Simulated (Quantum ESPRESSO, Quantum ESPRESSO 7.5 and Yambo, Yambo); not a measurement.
## A GW chain in Yambo: LiBr (honeycomb monolayer)

Wanted: ground state, empty states, screening and self-energy for LiBr (honeycomb monolayer).

Program: Quantum ESPRESSO 7.5 and Yambo 5.3.0. Level of theory: PBE and many-body steps on it, plane waves. Results are calculated unless marked as measured.

**1. The structure**

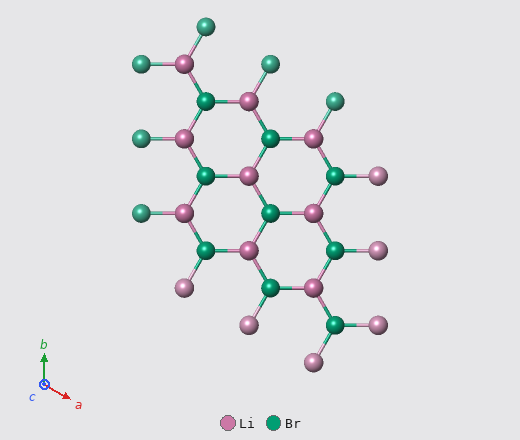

The cell as given, from above (lithium pink, bromine teal). 3×3×1 cells are drawn. Some periodic images of atoms are drawn too.

The cell holds 2 atoms: 1 Li and 1 Br. Its edges and angles: a = 4.238 Å, b = 4.238 Å, c = 14.000 Å, α = 90.0°, β = 90.0°, γ = 120.0°. Vacuum lies along c.

The structure was relaxed with PBE. The runs that relaxed it are not among those shown.

**2. Ground state**

This step: Quantum ESPRESSO 7.5; DFT, PBE with spin-orbit coupling, plane waves, norm-conserving pseudopotentials.

The ground-state density comes first.

pw.in

```
&control
  calculation = 'scf'
  prefix = 'x'
  outdir = 'o'
  pseudo_dir = 'pseudo'
/
&system
  ibrav = 0
  nat = 2
  ntyp = 2
  ecutwfc = 76.0
  nbnd = 30
  force_symmorphic = .true.
  noncolin = .true.
  lspinorb = .true.
/
&electrons
  conv_thr = 1e-10
  electron_maxstep = 80
  mixing_beta = 0.5
/
ATOMIC_SPECIES
  Li 6.94 Li.upf
  Br 79.904 Br.upf
CELL_PARAMETERS angstrom
  4.2378004608 -0.0000000002 0.0000000000
  -2.1189002302 3.6700428553 0.0000000000
  0.0000000000 0.0000000000 14.0000000000
ATOMIC_POSITIONS crystal
  Li 0.3333333333 0.6666666667 0.4998186375
  Br 0.6666666667 0.3333333333 0.5001813625
K_POINTS automatic
  9 9 1 0 0 0
```

Run with:

```console
$ OMP_NUM_THREADS=1 mpirun -n 4 pw.x -nk 4 -in pw.in > pw.out
```

Log:

```text
Program PWSCF v.7.5 starts

     This program is part of the open-source Quantum ESPRESSO suite
     for quantum simulation of materials; please cite
         "P. Giannozzi et al., J. Phys.:Condens. Matter 21 395502 (2009);
         "P. Giannozzi et al., J. Phys.:Condens. Matter 29 465901 (2017);
         "P. Giannozzi et al., J. Chem. Phys. 152 154105 (2020);
     in publications or presentations arising from this work. More details at
     Message from routine setup:
     using ibrav=0 with symmetry is DISCOURAGED, use correct ibrav instead

     G-vector sticks info

     bravais-lattice index     =            0
     lattice parameter (alat)  =       8.0083  a.u.
     unit-cell volume          =    1469.3873 (a.u.)^3
     number of atoms/cell      =            2
     number of atomic types    =            2
     number of electrons       =        20.00
     number of Kohn-Sham states=           30
     kinetic-energy cutoff     =      76.0000  Ry
     charge density cutoff     =     304.0000  Ry
     scf convergence threshold =      1.0E-10
     mixing beta               =       0.5000
     number of iterations used =            8  plain     mixing
     Exchange-correlation= PBE
                           (   1   4   3   4   0   0   0)
     Non magnetic calculation with spin-orbit

     celldm(1)=   8.008282  celldm(2)=   0.000000  celldm(3)=   0.000000
     celldm(4)=   0.000000  celldm(5)=   0.000000  celldm(6)=   0.000000

     crystal axes: (cart. coord. in units of alat)
               a(1) = (   1.000000  -0.000000   0.000000 )
               a(2) = (  -0.500000   0.866025   0.000000 )
               a(3) = (   0.000000   0.000000   3.303601 )

     reciprocal axes: (cart. coord. in units 2 pi/alat)
               b(1) = (  1.000000  0.577350 -0.000000 )
               b(2) = (  0.000000  1.154701 -0.000000 )
               b(3) = ( -0.000000 -0.000000  0.302700 )
     Pseudo is Norm-conserving, Zval =  3.0
     Generated using ONCVPSP code by D. R. Hamann
     Using radial grid of 1944 points,  6 beta functions with:
     Pseudo is Norm-conserving + core correction, Zval = 17.0
     Generated using ONCVPSP code by D. R. Hamann
     Using radial grid of 1110 points, 10 beta functions with:
     Li                3.00     6.94000     Li( 1.00)
     Br               17.00    79.90400     Br( 1.00)

      6 Sym. Ops. (no inversion) found

   Cartesian axes

     site n.     atom                  positions (alat units)
         1        Li     tau(   1) = (  -0.0000000   0.5773503   1.6512011  )
         2        Br     tau(   2) = (   0.5000000   0.2886751   1.6523994  )

     number of k points=    12
                       cart. coord. in units 2pi/alat
        k(    1) = (   0.0000000   0.0000000   0.0000000), wk =   0.0123457
        k(    2) = (   0.0000000   0.1283001   0.0000000), wk =   0.0740741
        k(    3) = (   0.0000000   0.2566001   0.0000000), wk =   0.0740741
        k(    4) = (   0.0000000   0.3849002   0.0000000), wk =   0.0740741
        k(    5) = (   0.0000000   0.5132002   0.0000000), wk =   0.0740741
        k(    6) = (   0.1111111   0.1924501   0.0000000), wk =   0.0740741
        k(    7) = (   0.1111111   0.3207501   0.0000000), wk =   0.1481481
        k(    8) = (   0.1111111   0.4490502   0.0000000), wk =   0.1481481
        k(    9) = (   0.1111111   0.5773503   0.0000000), wk =   0.0740741
        k(   10) = (   0.2222222   0.3849002   0.0000000), wk =   0.0740741
        k(   11) = (   0.2222222   0.5132002   0.0000000), wk =   0.1481481
        k(   12) = (   0.3333333   0.5773503   0.0000000), wk =   0.0246914

     Dense  grid:   131511 G-vectors     FFT dimensions: (  45,  45, 150)

     Initial potential from superposition of free atoms

     starting charge      19.9954, renormalised to      20.0000
     Starting wfcs are   22 randomized atomic wfcs +    8 random wfcs

     per-process dynamical memory:   185.4 Mb

     Self-consistent Calculation

     iteration #  1     ecut=    76.00 Ry     beta= 0.50

     Threshold (ethr) on eigenvalues was too large:
     Diagonalizing with lowered threshold

     total energy              =    -285.32078527 Ry
     estimated scf accuracy    <       0.05022148 Ry

     iteration #  2     ecut=    76.00 Ry     beta= 0.50

     total energy              =    -285.32800091 Ry
     estimated scf accuracy    <       0.00404778 Ry

     iteration #  3     ecut=    76.00 Ry     beta= 0.50

     total energy              =    -285.32828030 Ry
     estimated scf accuracy    <       0.00071661 Ry

     iteration #  4     ecut=    76.00 Ry     beta= 0.50

     total energy              =    -285.32835074 Ry
     estimated scf accuracy    <       0.00001497 Ry

     iteration #  5     ecut=    76.00 Ry     beta= 0.50

     total energy              =    -285.32835311 Ry
     estimated scf accuracy    <       0.00000467 Ry

     iteration #  6     ecut=    76.00 Ry     beta= 0.50

     total energy              =    -285.32835379 Ry
     estimated scf accuracy    <       0.00000007 Ry

     iteration #  7     ecut=    76.00 Ry     beta= 0.50

     total energy              =    -285.32835383 Ry
     estimated scf accuracy    <       0.00000001 Ry

     iteration #  8     ecut=    76.00 Ry     beta= 0.50

     total energy              =    -285.32835383 Ry
     estimated scf accuracy    <          1.7E-09 Ry

     iteration #  9     ecut=    76.00 Ry     beta= 0.50

     End of self-consistent calculation

          k = 0.0000 0.0000 0.0000 ( 16381 PWs)   bands (ev):

   -63.8546 -63.8546 -63.8026 -63.8026 -62.7810 -62.7810 -62.7350 -62.7350
   -62.7146 -62.7146 -48.7106 -48.7106 -17.3592 -17.3592  -5.6356  -5.6356
    -5.1911  -5.1911  -5.0115  -5.0115   0.2838   0.2838   1.7139   1.7139
     2.0616   2.0616   3.4975   3.4975   3.9012   3.9012

          k = 0.0000 0.1283 0.0000 ( 16399 PWs)   bands (ev):

   -63.8546 -63.8546 -63.8026 -63.8026 -62.7810 -62.7810 -62.7350 -62.7350
   -62.7146 -62.7146 -48.7105 -48.7105 -17.3473 -17.3473  -5.6585  -5.6582
    -5.2512  -5.2509  -5.1139  -5.1139   0.4992   0.4995   1.7831   1.7834
     2.2104   2.2105   3.4737   3.4738   3.9850   3.9858

          k = 0.0000 0.2566 0.0000 ( 16421 PWs)   bands (ev):

   -63.8546 -63.8546 -63.8026 -63.8026 -62.7810 -62.7810 -62.7350 -62.7350
   -62.7146 -62.7146 -48.7104 -48.7104 -17.3169 -17.3169  -5.8657  -5.8654
    -5.3789  -5.3786  -5.1895  -5.1895   1.0348   1.0354   1.9364   1.9369
     2.6001   2.6002   3.5212   3.5213   3.9059   3.9061

          k = 0.0000 0.3849 0.0000 ( 16455 PWs)   bands (ev):

     [... further k-points ...]

     highest occupied, lowest unoccupied level (ev):    -4.9533    0.2838

!    total energy              =    -285.32835383 Ry
     estimated scf accuracy    <          2.7E-11 Ry

     The total energy is the sum of the following terms:
     one-electron contribution =    -502.47254361 Ry
     hartree contribution      =     241.97261678 Ry
     xc contribution           =     -47.92666770 Ry
     ewald contribution        =      23.09824070 Ry

     convergence has been achieved in   9 iterations

     XML data file, charge density, pseudopotentials, collected wavefunctions

=------------------------------------------------------------------------------=
   JOB DONE.
=------------------------------------------------------------------------------=
```

Run time: 68 s. Hardware: 4 MPI ranks of Arm Neoverse V1, shared host; peak memory 1.3 GiB; 4.5 min of CPU time.

Numbers from this step:

| Property | Result |
| --- | --- |
| total energy | -3882.0900 eV |
| gap | 5.237 eV |
| k of the valence top | 0.3333, 0.3333, 0 |
| k of the conduction bottom | 0, 0, 0 |
| least direct gap | 5.295 eV |

The gap is indirect, with the least direct gap 0.06 eV higher.

**3. Bands along the symmetry lines**

Levels along a band path, at the cheap level, show where the edges lie and whether the meshes to come will hold them.

pw.in

```
&control
  calculation = 'bands'
  prefix = 'x'
  outdir = 'o'
  pseudo_dir = 'pseudo'
/
&system
  ibrav = 0
  nat = 2
  ntyp = 2
  ecutwfc = 76.0
  nbnd = 32
  force_symmorphic = .true.
  noncolin = .true.
  lspinorb = .true.
/
&electrons
  conv_thr = 1e-9
  electron_maxstep = 80
  diago_full_acc = .true.
  diago_thr_init = 5e-6
/
ATOMIC_SPECIES
  Li 6.94 Li.upf
  Br 79.904 Br.upf
CELL_PARAMETERS angstrom
  4.2378004608 -0.0000000002 0.0000000000
  -2.1189002302 3.6700428553 0.0000000000
  0.0000000000 0.0000000000 14.0000000000
ATOMIC_POSITIONS crystal
  Li 0.3333333333 0.6666666667 0.4998186375
  Br 0.6666666667 0.3333333333 0.5001813625
K_POINTS crystal
  25
  0.00000000 0.00000000 0.00000000 1
  0.06250000 0.00000000 0.00000000 1
  0.12500000 0.00000000 0.00000000 1
  0.18750000 0.00000000 0.00000000 1
  0.25000000 0.00000000 0.00000000 1
  0.31250000 0.00000000 0.00000000 1
  0.37500000 0.00000000 0.00000000 1
  0.43750000 0.00000000 0.00000000 1
  0.50000000 0.00000000 0.00000000 1
  0.47916667 0.04166667 0.00000000 1
  0.45833333 0.08333333 0.00000000 1
  0.43750000 0.12500000 0.00000000 1
  0.41666666 0.16666666 0.00000000 1
  0.39583333 0.20833333 0.00000000 1
  0.37500000 0.25000000 0.00000000 1
  0.35416666 0.29166666 0.00000000 1
  0.33333333 0.33333333 0.00000000 1
  0.29166666 0.29166666 0.00000000 1
  0.25000000 0.25000000 0.00000000 1
  0.20833333 0.20833333 0.00000000 1
  0.16666666 0.16666666 0.00000000 1
  0.12500000 0.12500000 0.00000000 1
  0.08333333 0.08333333 0.00000000 1
  0.04166667 0.04166667 0.00000000 1
  0.00000000 0.00000000 0.00000000 1
```

Log:

```text
[banner, memory and clock lines left out]
Program PWSCF v.7.5 starts

     Atomic positions and unit cell read from directory:
     o/x.save/

     Message from routine setup:
     using ibrav=0 with symmetry is DISCOURAGED, use correct ibrav instead

     G-vector sticks info

     bravais-lattice index     =            0
     lattice parameter (alat)  =       8.0083  a.u.
     unit-cell volume          =    1469.3873 (a.u.)^3
     number of atoms/cell      =            2
     number of atomic types    =            2
     number of electrons       =        20.00
     number of Kohn-Sham states=           32
     kinetic-energy cutoff     =      76.0000  Ry
     charge density cutoff     =     304.0000  Ry
     Exchange-correlation= PBE
                           (   1   4   3   4   0   0   0)
     Non magnetic calculation with spin-orbit

     celldm(1)=   8.008282  celldm(2)=   0.000000  celldm(3)=   0.000000
     celldm(4)=   0.000000  celldm(5)=   0.000000  celldm(6)=   0.000000

     crystal axes: (cart. coord. in units of alat)
               a(1) = (   1.000000  -0.000000   0.000000 )
               a(2) = (  -0.500000   0.866025   0.000000 )
               a(3) = (   0.000000   0.000000   3.303601 )

     reciprocal axes: (cart. coord. in units 2 pi/alat)
               b(1) = (  1.000000  0.577350 -0.000000 )
               b(2) = (  0.000000  1.154701 -0.000000 )
               b(3) = ( -0.000000 -0.000000  0.302700 )
     Pseudo is Norm-conserving, Zval =  3.0
     Generated using ONCVPSP code by D. R. Hamann
     Using radial grid of 1944 points,  6 beta functions with:
     Pseudo is Norm-conserving + core correction, Zval = 17.0
     Generated using ONCVPSP code by D. R. Hamann
     Using radial grid of 1110 points, 10 beta functions with:
     Li                3.00     6.94000     Li( 1.00)
     Br               17.00    79.90400     Br( 1.00)

      6 Sym. Ops. (no inversion) found

   Cartesian axes

     site n.     atom                  positions (alat units)
         1        Li     tau(   1) = (  -0.0000000   0.5773503   1.6512011  )
         2        Br     tau(   2) = (   0.5000000   0.2886751   1.6523994  )

     number of k points=    25
                       cart. coord. in units 2pi/alat
        k(    1) = (   0.0000000   0.0000000   0.0000000), wk =   0.0400000
        k(    2) = (   0.0625000   0.0360844   0.0000000), wk =   0.0400000
        k(    3) = (   0.1250000   0.0721688   0.0000000), wk =   0.0400000
[...]
[... 13 further rows ...]
        k(   24) = (   0.0416667   0.0721688   0.0000000), wk =   0.0400000
        k(   25) = (   0.0000000   0.0000000   0.0000000), wk =   0.0400000

     Dense  grid:   131511 G-vectors     FFT dimensions: (  45,  45, 150)

     The potential is recalculated from file :
     o/x.save/charge-density

     Starting wfcs are   22 randomized atomic wfcs +   10 random wfcs

     Band Structure Calculation

     End of band structure calculation

          k = 0.0000 0.0000 0.0000 ( 16381 PWs)   bands (ev):

   -63.8547 -63.8547 -63.8027 -63.8027 -62.7811 -62.7811 -62.7351 -62.7351
   -62.7147 -62.7147 -48.7106 -48.7106 -17.3592 -17.3592  -5.6357  -5.6357
    -5.1911  -5.1911  -5.0116  -5.0116   0.2838   0.2838   1.7139   1.7139
[...]
k = 0.0625 0.0361 0.0000 ( 16405 PWs)   bands (ev):

[...]
k = 0.1250 0.0722 0.0000 ( 16405 PWs)   bands (ev):

[...]
k = 0.0417 0.0722 0.0000 ( 16411 PWs)   bands (ev):

[...]
k = 0.0000 0.0000 0.0000 ( 16381 PWs)   bands (ev):

[...]
-5.1911  -5.1911  -5.0116  -5.0116   0.2838   0.2838   1.7139   1.7139
     2.0616   2.0616   3.4975   3.4975   3.9012   3.9012   3.9028   3.9028

     XML data file, pseudopotentials, collected wavefunctions
```

It took 71 s on 4 MPI ranks; peak memory 0.82 GiB; 4.7 min of CPU time.

Numbers from this step:

* gap: 5.237 eV
* k of the valence top: 0.3333, 0.3333, 0
* k of the conduction bottom: 0, 0, 0
* least direct gap: 5.295 eV

The gap is 5.237 eV, as in the run before at this level.

Electronic bands along the path, in eV, zero at the top of the highest filled band:

```tsv
point	band 17	band 18	band 19	band 20	band 21	band 22	band 23	band 24
Γ	-0.24	-0.24	-0.06	-0.06	5.24	5.24	6.67	6.67
M	-0.66	-0.66	-0.05	-0.05	6.90	6.90	7.18	7.18
K	-1.18	-0.86	-0.01	0.00	7.27	7.28	8.63	8.63
Γ	-0.24	-0.24	-0.06	-0.06	5.24	5.24	6.67	6.67
```

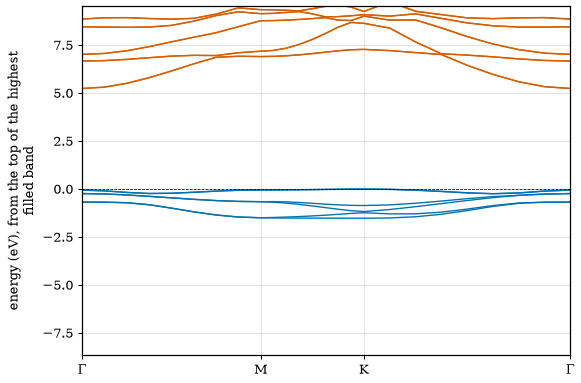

Electronic bands along the path; lines of filled and empty bands in two colours.

**4. Empty states on the mesh, 6×6×1 mesh, 364 bands**

The sums over transitions need many empty states on a uniform mesh; this step solves for them.

pw.in

```
&control
  calculation = 'nscf'
  prefix = 'x'
  outdir = 'o'
  pseudo_dir = 'pseudo'
/
&system
  ibrav = 0
  nat = 2
  ntyp = 2
  ecutwfc = 76.0
  nbnd = 364
  force_symmorphic = .true.
  noncolin = .true.
  lspinorb = .true.
/
&electrons
  conv_thr = 1e-9
  electron_maxstep = 80
  diago_full_acc = .true.
  diago_thr_init = 5e-6
/
ATOMIC_SPECIES
  Li 6.94 Li.upf
  Br 79.904 Br.upf
CELL_PARAMETERS angstrom
  4.2378004608 -0.0000000002 0.0000000000
  -2.1189002302 3.6700428553 0.0000000000
  0.0000000000 0.0000000000 14.0000000000
ATOMIC_POSITIONS crystal
  Li 0.3333333333 0.6666666667 0.4998186375
  Br 0.6666666667 0.3333333333 0.5001813625
K_POINTS automatic
  6 6 1 0 0 0
```

Log:

```text
[banner, memory and clock lines left out]
Program PWSCF v.7.5 starts

     Atomic positions and unit cell read from directory:
     o/x.save/

     Message from routine setup:
     using ibrav=0 with symmetry is DISCOURAGED, use correct ibrav instead

     G-vector sticks info

     bravais-lattice index     =            0
     lattice parameter (alat)  =       8.0083  a.u.
     unit-cell volume          =    1469.3873 (a.u.)^3
     number of atoms/cell      =            2
     number of atomic types    =            2
     number of electrons       =        20.00
     number of Kohn-Sham states=          364
     kinetic-energy cutoff     =      76.0000  Ry
     charge density cutoff     =     304.0000  Ry
     Exchange-correlation= PBE
                           (   1   4   3   4   0   0   0)
     Non magnetic calculation with spin-orbit

     celldm(1)=   8.008282  celldm(2)=   0.000000  celldm(3)=   0.000000
     celldm(4)=   0.000000  celldm(5)=   0.000000  celldm(6)=   0.000000

     crystal axes: (cart. coord. in units of alat)
               a(1) = (   1.000000  -0.000000   0.000000 )
               a(2) = (  -0.500000   0.866025   0.000000 )
               a(3) = (   0.000000   0.000000   3.303601 )

     reciprocal axes: (cart. coord. in units 2 pi/alat)
               b(1) = (  1.000000  0.577350 -0.000000 )
               b(2) = (  0.000000  1.154701 -0.000000 )
               b(3) = ( -0.000000 -0.000000  0.302700 )
     Pseudo is Norm-conserving, Zval =  3.0
     Generated using ONCVPSP code by D. R. Hamann
     Using radial grid of 1944 points,  6 beta functions with:
     Pseudo is Norm-conserving + core correction, Zval = 17.0
     Generated using ONCVPSP code by D. R. Hamann
     Using radial grid of 1110 points, 10 beta functions with:
     Li                3.00     6.94000     Li( 1.00)
     Br               17.00    79.90400     Br( 1.00)

      6 Sym. Ops. (no inversion) found

   Cartesian axes

     site n.     atom                  positions (alat units)
         1        Li     tau(   1) = (  -0.0000000   0.5773503   1.6512011  )
         2        Br     tau(   2) = (   0.5000000   0.2886751   1.6523994  )

     number of k points=     7
                       cart. coord. in units 2pi/alat
        k(    1) = (   0.0000000   0.0000000   0.0000000), wk =   0.0277778
        k(    2) = (   0.0000000   0.1924501   0.0000000), wk =   0.1666667
        k(    3) = (   0.0000000   0.3849002   0.0000000), wk =   0.1666667
        k(    4) = (  -0.0000000  -0.5773503   0.0000000), wk =   0.0833333
        k(    5) = (   0.1666667   0.2886751   0.0000000), wk =   0.1666667
        k(    6) = (   0.1666667   0.4811252   0.0000000), wk =   0.3333333
        k(    7) = (   0.3333333   0.5773503   0.0000000), wk =   0.0555556

     Dense  grid:   131511 G-vectors     FFT dimensions: (  45,  45, 150)

     The potential is recalculated from file :
     o/x.save/charge-density

     Starting wfcs are   22 randomized atomic wfcs +  342 random wfcs

     Band Structure Calculation

     End of band structure calculation

          k = 0.0000 0.0000 0.0000 ( 16381 PWs)   bands (ev):

   -63.8547 -63.8547 -63.8027 -63.8027 -62.7811 -62.7811 -62.7351 -62.7351
   -62.7147 -62.7147 -48.7106 -48.7106 -17.3592 -17.3592  -5.6357  -5.6357
    -5.1911  -5.1911  -5.0116  -5.0116   0.2838   0.2838   1.7139   1.7139
[...]
[... 34 further rows ...]
[...]
47.4230  47.4230  47.4239  47.4239

          k = 0.0000 0.1925 0.0000 ( 16411 PWs)   bands (ev):

[...]
[... 34 further rows ...]
[...]
47.4551  47.4551  47.5260  47.5260

          k = 0.0000 0.3849 0.0000 ( 16455 PWs)   bands (ev):

[...]
13.4977  13.4977  14.1717  14.1717  14.4630  14.4631  14.6792  14.6794
     [... 34 further rows ...]
    48.0920  48.0920  48.3231  48.3239  48.3776  48.3779  48.4166  48.4172
    48.5455  48.5455  48.5665  48.5668

          k =-0.0000-0.5774 0.0000 ( 16436 PWs)   bands (ev):

     [... further k-points ...]

     highest occupied, lowest unoccupied level (ev):    -4.9533    0.2838

     XML data file, pseudopotentials, collected wavefunctions
```

Elapsed: 6.5 min, on 4 MPI ranks; peak memory 4.2 GiB.

This step gave:

```
gap                                                           : 5.237 eV
k of the valence top                                          : 0.3333, 0.3333, 0
k of the conduction bottom                                    : 0, 0, 0
least direct gap                                              : 5.295 eV
k points computed                                             : 7
lowest point of the top converged band, above the valence top : 52.3772 eV
```

On this mesh the gap is 5.237 eV.

[end of part 1 of 2]

[Paths, hosts, dates, memory and timing lines, banners, echoed tables and standing remarks are left out of the program output.]

[Logs are printed without paths, hosts, clocks, repeated set-up lines and the standing remarks that a program may print on its own settings, such as how far it seeks lower states.]

[Runs of the session that timed out or met a known fault of the program may be left out.]

[Hosts, paths, dates, database ids (printed as entryN), source tags and the programs' standing remarks are cut or masked in the printed files.]
